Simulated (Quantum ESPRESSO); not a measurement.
# Band gap under strain: honeycomb SnS monolayer

Runs of a honeycomb SnS monolayer, by LDA in Quantum ESPRESSO; each point is a run of its own. Spin–orbit coupling is left out.

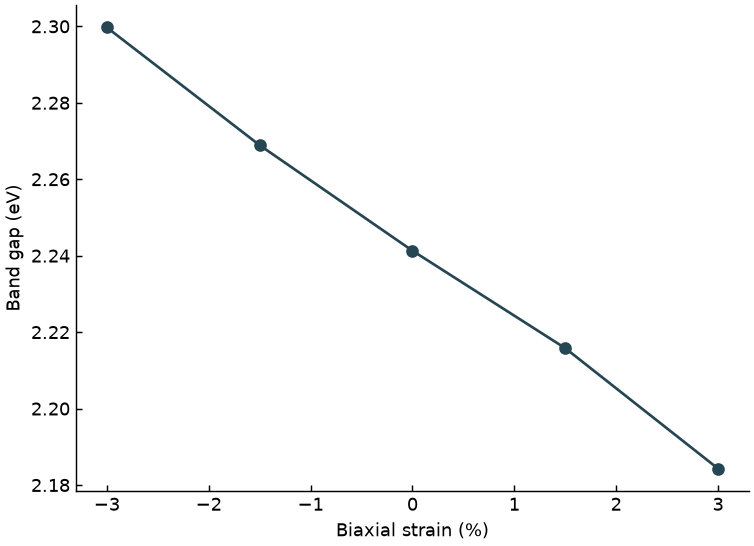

The gap is 2.24 eV in the starting cell, from which the strain counts, 2.30 eV at −3 % and 2.18 eV at +3 %. Among these cells the one at −3 % has the lowest energy, so the starting cell isn't quite the equilibrium of this functional. The gaps are taken between the mesh's k-points, so a finer mesh can make them a little smaller.

Values given without a source come from calculations.

Cost of the run (Quantum ESPRESSO, whole script of 5 runs, LDA, SnS, k-mesh 12×12×1, cutoff 40 Ry): 3.7 min of wall time on 2 MPI ranks of Arm Neoverse V2, shared host.

[This study's Quantum ESPRESSO runs used version 7.5.]
